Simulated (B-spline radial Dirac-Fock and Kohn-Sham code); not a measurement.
C⁺, configuration [He] 2s2 2p1, inside a Watson sphere of charge −1 and radius 2.4 Å that stands in for a crystal. Computed with a B-spline radial atomic code: independent-particle Coulomb rates on relativistic LDA orbitals, configuration-average energies from Dirac–Fock.

Predict the main features of the following plot. Auger groups that fill a K (1s) hole, as sticks. Kinetic energies count from the vacuum level; very weak lines are left out.

The strongest group is K-L1L1 at 244.2 eV (66 % of the non-radiative width), followed by K-L1L3 at 252.2 eV (23 %), K-L1L2 at 252.2 eV (12 %). The lines shown span 244.2 eV to 252.2 eV.

The result:

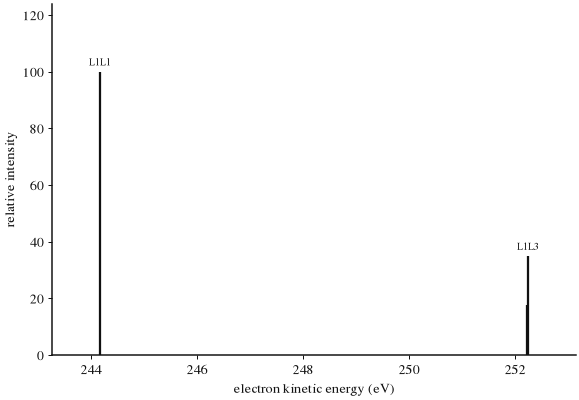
